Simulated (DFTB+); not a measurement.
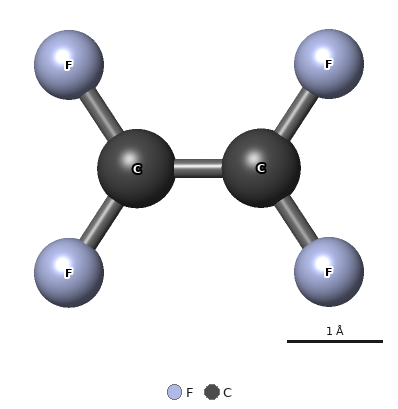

Figure 1. The input geometry (ball-and-stick view, seen on its broad side).

C₂F₄: geometry relaxation

C₂F₄, SMILES FC(F)=C(F)F, computed with GFN1-xTB, R-SCC, dispersion built in (DFTB+ 25.1).

The geometry comes from this level: PBE0-D4/def2-TZVP.

Log:
```
|  DFTB+ development version (commit: a23bfb2)

Reading input file 'dftb_in.hsd'
Parser version: 14

--------------------------------------------------------------------------------

Processed input in HSD format written to 'dftb_pin.hsd'

Starting initialization...
--------------------------------------------------------------------------------
OpenMP threads:              1
Chosen random seed:          1626990463
Current stacksize:           unlimited
Mode:                        Geometry optimisation relaxation
Self consistent charges:     Yes
SCC-tolerance:                 0.100000E-07
Max. scc iterations:                    100
Shell resolved Hubbard:      Yes
Spin polarisation:           No
Nr. of up electrons:            18.000000
Nr. of down electrons:          18.000000
Periodic boundaries:         No
Electronic solver:           Relatively robust
Mixer:                       Broyden mixer
Mixing parameter:                  0.200000
Nr. of chrg. vec. in memory:            100
Max. SCC-cycles:                        100
Max. nr. of geometry steps:             200
tblite library version:      0.3.0
-> parametrization:          GFN1-xTB
-> repulsion:                Yes
-> dispersion:               Yes
-> halogen bonding:          Yes
-> electrostatics:           Yes
   -> isotropic:             Yes
   -> anisotropic:           No
   -> third-order:           Yes
Electronic temperature:              0.950045E-03 H      0.258520E-01 eV
Initial charges:             Set automatically (system chrg:   0.000E+00)
Included shells:             F:  s, p
                             C:  s, p
Extra options:
                             Mulliken analysis
                             Force calculation
Force type                   original

--------------------------------------------------------------------------------

***  Geometry step: 0

 iSCC Total electronic   Diff electronic      SCC error
    1   -0.24634061E+02    0.00000000E+00    0.12087330E+01
    2   -0.24768512E+02   -0.24634061E+02    0.89912752E+00
    3   -0.24813292E+02   -0.13445121E+00    0.51405436E+00
    4   -0.24617738E+02   -0.44779259E-01    0.72910400E+00
    5   -0.24838480E+02    0.19555328E+00    0.25149461E-01
    6   -0.24838638E+02   -0.22074116E+00    0.14785855E-01
    7   -0.24838718E+02   -0.15836837E-03    0.30202683E-02
    8   -0.24838722E+02   -0.80254109E-04    0.87446838E-04
    9   -0.24838722E+02   -0.36249485E-05    0.14162938E-05
   10   -0.24838722E+02   -0.30305429E-08    0.66212390E-06
   11   -0.24838722E+02   -0.68212103E-12    0.28084607E-06
   12   -0.24838722E+02   -0.12079227E-12    0.35094335E-07
   13   -0.24838722E+02   -0.28421709E-13    0.38264880E-09

Total Energy:                      -24.7436876549 H         -673.3100 eV
Extrapolated to 0K:                -24.7436876549 H         -673.3100 eV
Total Mermin free energy:          -24.7436876549 H         -673.3100 eV
Force related energy:              -24.7436876549 H         -673.3100 eV

total energy  -2.4743688E+01 H       energy change -2.4743688E+01 H
gradient norm  1.4260040E-02 H/a0    max. gradient  4.9831953E-03 H/a0
step length    0.0000000E+00 a0      max. step      0.0000000E+00 a0

--------------------------------------------------------------------------------

***  Geometry step: 1

 iSCC Total electronic   Diff electronic      SCC error
    1   -0.24838240E+02    0.00000000E+00    0.28070197E-02
    2   -0.24838240E+02    0.48219702E-03    0.19192575E-02
    3   -0.24838240E+02   -0.32136418E-06    0.60072618E-03
    4   -0.24838240E+02    0.17148089E-07    0.96112814E-05
    5   -0.24838240E+02   -0.10906023E-06    0.15038169E-05
    6   -0.24838240E+02   -0.24556357E-10    0.71765805E-06
    7   -0.24838240E+02   -0.78514972E-12    0.43210462E-07
    8   -0.24838240E+02   -0.22382096E-12    0.10005492E-07
    9   -0.24838240E+02    0.00000000E+00    0.16133228E-09

Total Energy:                      -24.7438035178 H         -673.3132 eV
Extrapolated to 0K:                -24.7438035178 H         -673.3132 eV
Total Mermin free energy:          -24.7438035178 H         -673.3132 eV
Force related energy:              -24.7438035178 H         -673.3132 eV

total energy  -2.4743804E+01 H       energy change -1.1586293E-04 H
gradient norm  8.4719288E-03 H/a0    max. gradient  4.7635756E-03 H/a0
step length    1.4260040E-02 a0      max. step      4.9831953E-03 a0

--------------------------------------------------------------------------------

***  Geometry step: 2

 iSCC Total electronic   Diff electronic      SCC error
    1   -0.24836108E+02    0.00000000E+00    0.13719819E-02
    2   -0.24836108E+02    0.21320505E-02    0.10055586E-02
    3   -0.24836108E+02   -0.17282630E-06    0.53757889E-03
    4   -0.24836108E+02   -0.18219502E-07    0.76267843E-05
    5   -0.24836108E+02   -0.30763694E-07    0.88091342E-06
    6   -0.24836108E+02   -0.10775381E-10    0.37753870E-06
    7   -0.24836108E+02   -0.22737368E-12    0.91408898E-08

Total Energy:                      -24.7438597616 H         -673.3147 eV
Extrapolated to 0K:                -24.7438597616 H         -673.3147 eV
Total Mermin free energy:          -24.7438597616 H         -673.3147 eV
Force related energy:              -24.7438597616 H         -673.3147 eV

total energy  -2.4743860E+01 H       energy change -5.6243789E-05 H
gradient norm  1.6339078E-03 H/a0    max. gradient  9.8232361E-04 H/a0
step length    1.3036776E-02 a0      max. step      4.3081616E-03 a0

Geometry converged

--------------------------------------------------------------------------------
--------------------------------------------------------------------------------
SCC                                    +       0.01 ( 62.3%)       0.01 ( 65.0%)
--------------------------------------------------------------------------------
Missing                                +       0.01 ( 37.7%)       0.01 ( 35.0%)
Total                                  =       0.02 (100.0%)       0.02 (100.0%)
--------------------------------------------------------------------------------
```

File detailed.out:
```
Fermi distribution function

Geometry optimization step: 2

********************************************************************************
 iSCC Total electronic   Diff electronic      SCC error
    7   -0.24836108E+02   -0.22737368E-12    0.91408898E-08
********************************************************************************

 Total charge:    -0.00000000

 Atomic gross charges (e)
 Atom           Charge
    1      -0.20578632
    2       0.41155543
    3      -0.20577541
    4       0.41156333
    5      -0.20578030
    6      -0.20577673

Nr. of electrons (up):     36.00000000
Atom populations (up)
 Atom       Population
    1       7.20578632
    2       3.58844457
    3       7.20577541
    4       3.58843667
    5       7.20578030
    6       7.20577673

l-shell populations (up)
 Atom Sh.   l       Population
    1   1   0       1.81171768
    1   2   1       5.39406864
    2   1   0       0.95802314
    2   2   1       2.63042143
    3   1   0       1.81170950
    3   2   1       5.39406592
    4   1   0       0.95802454
    4   2   1       2.63041213
    5   1   0       1.81171316
    5   2   1       5.39406714
    6   1   0       1.81170417
    6   2   1       5.39407255

Orbital populations (up)
 Atom Sh.   l   m       Population  Label
    1   1   0   0       1.81171768  s
    1   2   1  -1       1.89455836  p_y
    1   2   1   0       1.80146640  p_z
    1   2   1   1       1.69804388  p_x
    2   1   0   0       0.95802314  s
    2   2   1  -1       0.83779201  p_y
    2   2   1   0       0.90490136  p_z
    2   2   1   1       0.88772806  p_x
    3   1   0   0       1.81170950  s
    3   2   1  -1       1.75302913  p_y
    3   2   1   0       1.77153984  p_z
    3   2   1   1       1.86949695  p_x
    4   1   0   0       0.95802454  s
    4   2   1  -1       0.83778989  p_y
    4   2   1   0       0.90490860  p_z
    4   2   1   1       0.88771365  p_x
    5   1   0   0       1.81171316  s
    5   2   1  -1       1.75298748  p_y
    5   2   1   0       1.77156513  p_z
    5   2   1   1       1.86951453  p_x
    6   1   0   0       1.81170417  s
    6   2   1  -1       1.89456611  p_y
    6   2   1   0       1.80148099  p_z
    6   2   1   1       1.69802545  p_x

Fermi level:                        -0.3720871562 H          -10.1250 eV
Band energy:                       -25.0442996900 H         -681.4901 eV
TS:                                  0.0000000000 H            0.0000 eV
Band free energy (E-TS):           -25.0442996900 H         -681.4901 eV
Extrapolated E(0K):                -25.0442996900 H         -681.4901 eV
Input / Output electrons (q):     36.0000000000     36.0000000000

Energy H0:                         -24.8998547412 H         -677.5595 eV
Energy SCC:                          0.0637465967 H            1.7346 eV
Total Electronic energy:           -24.8361081445 H         -675.8249 eV
Repulsive energy:                    0.0934387434 H            2.5426 eV
Halogen correction energy:           0.0000000000 H            0.0000 eV
Total energy:                      -24.7438597616 H         -673.3147 eV
Extrapolated to 0:                 -24.7438597616 H         -673.3147 eV
Total Mermin free energy:          -24.7438597616 H         -673.3147 eV
Force related energy:              -24.7438597616 H         -673.3147 eV

Non-constrained calculation

SCC converged

Full geometry written in geo_end.{xyz|gen}

Total Forces
    1      0.000195700591     -0.000295979504     -0.000078859170
    2      0.000314626521     -0.000979510990      0.000039505721
    3     -0.000001176744     -0.000353979631      0.000121969758
    4     -0.000298365423      0.000982323606     -0.000057893611
    5      0.000002701501      0.000343649858     -0.000121753702
    6     -0.000213486445      0.000303496662      0.000097031004

Maximal derivative component:        0.982324E-03 au

Dipole moment:   -0.00000715   -0.00000504    0.00002578 au
Dipole moment:   -0.00001817   -0.00001281    0.00006552 Debye

Geometry converged
```

Trajectory as extended XYZ (Å, eV, eV/Å), 3 frames, from step=0 to step=2:
```
6
Properties=species:S:1:pos:R:3 step=0 energy=-673.31004
F     1.1692   -1.1345   -0.7080
C     0.2025   -0.6402    0.0257
F    -0.3375   -1.5206    0.8323
C    -0.1884    0.6188   -0.0411
F     0.3515    1.4993   -0.8476
F    -1.1552    1.1131    0.6926
6
Properties=species:S:1:pos:R:3 step=1 energy=-673.31319
F     1.1718   -1.1358   -0.7100
C     0.2019   -0.6385    0.0256
F    -0.3390   -1.5230    0.8345
C    -0.1879    0.6171   -0.0410
F     0.3530    1.5017   -0.8498
F    -1.1578    1.1144    0.6946
6
Properties=species:S:1:pos:R:3 step=2 energy=-673.31472
F     1.1741   -1.1369   -0.7117
C     0.2026   -0.6406    0.0257
F    -0.3403   -1.5250    0.8364
C    -0.1886    0.6192   -0.0411
F     0.3543    1.5037   -0.8517
F    -1.1601    1.1155    0.6963
```

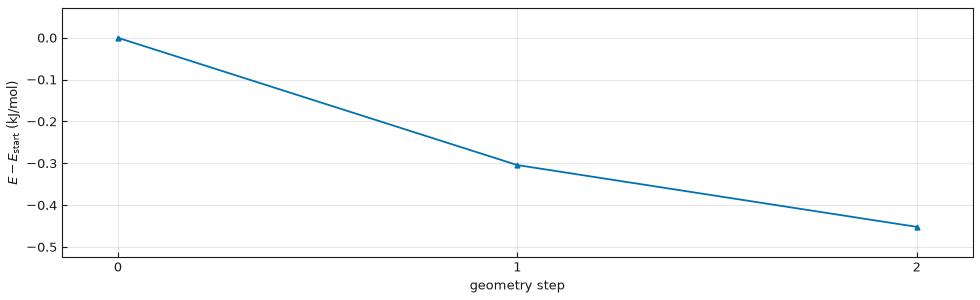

Figure 2. Progress of the relaxation, step by step (steps are counted from 0). The largest moves after the best rigid fit, 0.007 Å, are those of F1, F3, F5 and F6. C stays in place. Among the contacts that change: C2–F3 1.310 → 1.317 Å. The energy falls by 0.45 kJ/mol in 2 geometry steps. (Atoms are counted from 1 in the order of the input.)

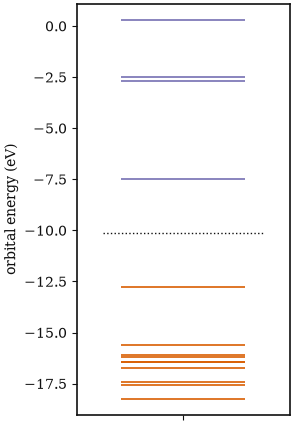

Figure 3. Orbital energies near the frontier; the dotted line parts filled from empty levels, and levels within 0.02 eV of each other stand side by side. Highest filled −12.75 eV, lowest empty −7.50 eV, 5.25 eV apart.

This output came from the following input.

The input (dftb_in.hsd):
```
# GFN1-XTB geometry optimisation
Geometry = xyzFormat {
  <<< "input.xyz"
}

Driver = GeometryOptimisation {
  Optimiser = Rational {}
  MaxSteps = 200
  Convergence = {
    GradElem = 0.001
  }
  AppendGeometries = Yes
}

Hamiltonian = xTB {
  Method = "GFN1-xTB"
  Charge = 0
  SCCTolerance = 1e-08
}

Analysis = {
  PrintForces = Yes
}

Options = {
  WriteResultsTag = Yes
}

InputVersion = 25.1
```

File input.xyz:
```
6

F      1.169200    -1.134500    -0.708000
C      0.202500    -0.640200     0.025700
F     -0.337500    -1.520600     0.832300
C     -0.188400     0.618800    -0.041100
F      0.351500     1.499300    -0.847600
F     -1.155200     1.113100     0.692600
```

Command:
```bash
dftb+ > dftb.out
```

Key numbers:

| quantity | value |
| --- | --- |
| outcome | converged |
| total energy | −24.743860 hartree |
| basis functions | 24 |
| largest force | 0.053 eV/Å |
| HOMO | −12.75 eV |
| LUMO | −7.50 eV |
| dipole moment | 0.00 D |
| hardware | 1 thread of Intel Xeon (Emerald Rapids), 128 GiB of memory available, shared host |
| peak memory | 0.071 GiB |

Settings chosen away from the usual ones: gtol.

Timing: the DFTB+ run behind this (6 atoms in its input) took 0.06 s on one thread of Intel Xeon Platinum 8559C (Emerald Rapids). The machine was shared with other jobs, which can slow a run.
